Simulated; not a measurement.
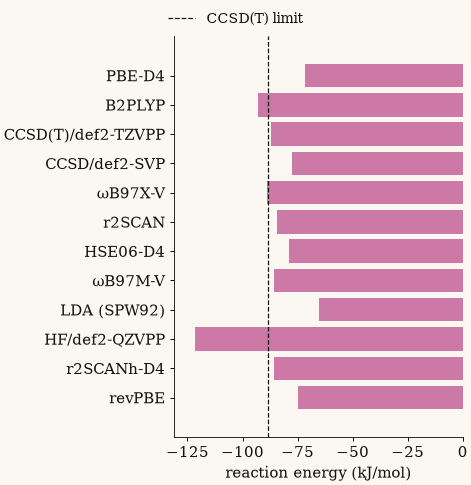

Electronic reaction energy of C₂H₈BFSi (BC(F)C[SiH3]) + C₂H₇BO (CB(C)O) → C₂H₉BOSi (CB(C)O[SiH3]) + C₂H₆BF (BC(C)F) (SMILES in brackets) at several levels (functionals in def2-TZVPP unless a basis is named), isolated molecules at PBE0-D4 triple-zeta geometries, minima by their frequencies, no zero-point or thermal terms. The line is frozen-core CCSD(T) at the basis limit (MP2 extrapolated from triple and quadruple zeta, plus CCSD(T) less MP2 in a smaller set). B2PLYP holds a correlation term that converges slowly with the basis, so part of the distance to the limit is basis error. No dispersion term is added to B2PLYP, r2SCAN and revPBE. The distance of CCSD(T)/def2-TZVPP and CCSD/def2-SVP to the limit includes basis error.

> Which level comes closest to the line (CCSD(T) limit), and which misses most?

Closest ωB97X-V (−89.0 kJ/mol), against −88.6 kJ/mol; farthest HF/def2-QZVPP (−121.4 kJ/mol).

> Give the values.

```tsv
level	kJ/mol	less CCSD(T) limit
PBE-D4	−71.7	16.9
B2PLYP	−92.8	−4.2
CCSD(T)/def2-TZVPP	−87.1	1.5
CCSD/def2-SVP	−77.6	11.0
ωB97X-V	−89.0	−0.4
r2SCAN	−84.2	4.4
HSE06-D4	−78.8	9.8
ωB97M-V	−85.9	2.7
LDA (SPW92)	−65.2	23.4
HF/def2-QZVPP	−121.4	−32.8
r2SCANh-D4	−85.7	2.9
revPBE	−74.7	13.9
CCSD(T) limit	−88.6	0.0
```

Note: one conformer of each flexible molecule.
